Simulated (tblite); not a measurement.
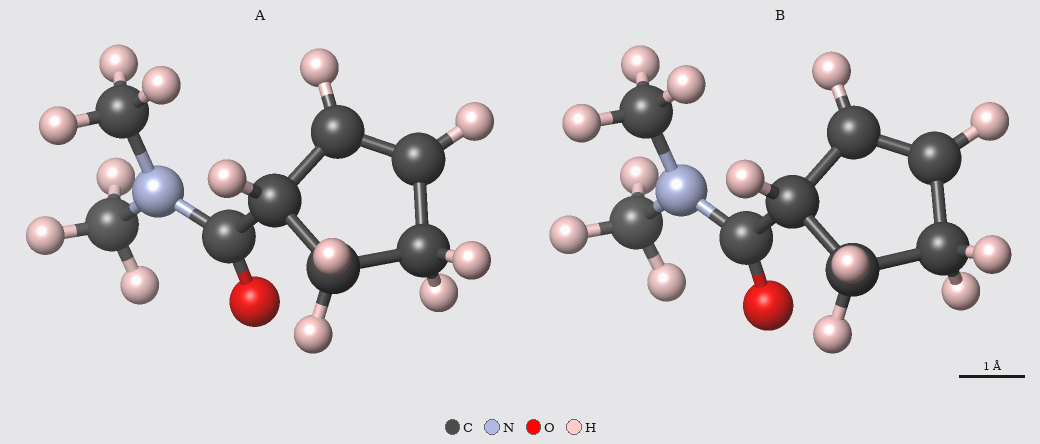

Two geometries of C8H13NO, drawn at one scale. One is the start of a relaxation, the other its converged end. The picture is a ball-and-stick view, seen at a tilt.

The calculation used GFN2-xTB geometry optimisation, gas phase in tblite. 

### Which of the two is the end point?

Structure B is the relaxed one. The atom that moves furthest after the best rigid fit is the O atom (0.15 Å). Largest moves by element: O 0.15 Å, H 0.14 Å, C 0.08 Å, N 0.06 Å. Near-neighbour distances that change, for instance: C–N 1.392 → 1.356 Å, C–N 1.473 → 1.441 Å, C–H 1.101 → 1.084 Å, C–C 1.548 → 1.533 Å. Bond angles that change, for instance: C–C–H 113.8° → 110.6°, C–C–H 108.2° → 111.3°, N–C–H 111.2° → 108.2°. The energy falls by 13.1 kJ/mol in 58 geometry steps.

The GFN2-xTB geometry optimisation behind this (23 atoms in its input) took 0.51 s of wall time on one thread of Arm Neoverse V1, with a peak memory of 0.18 GiB. The host was shared with other jobs, which can slow a run.
